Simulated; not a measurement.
# States layer by layer in B/Ir(100)

The density of states of B/Ir(100), projected onto the atoms of each layer (PBE, 6 × 6 k-points in the plane). Symbols along the top name the layers, the dashed line is the Fermi level. The brightest or darkest 1 % of values share one colour.

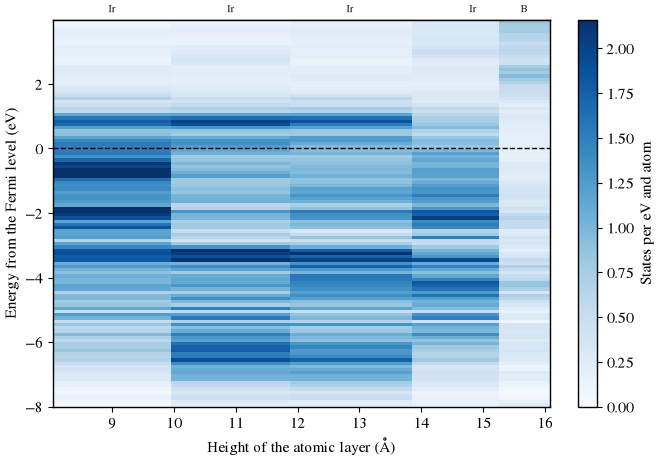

Within 1 eV of the Fermi level the Ir layer at 9.0 Å has the most states, 1.61 per eV and atom, and the B layer at 15.7 Å the fewest, 0.23. There is one B atom to 14.7 Å² of surface. B sits on the upper face alone, in hollows; whether it would rather sit elsewhere isn't told here. The lower face is bare. Spin–orbit coupling is left out.

Unless a measurement is named, the values are calculated.

The run (relaxation of atoms and DOS, PBE, BIr8, 18 atoms, k-mesh 6×6×1, cutoff 420 eV) took 3.8 min on 4 threads of Arm Neoverse V1, shared host.
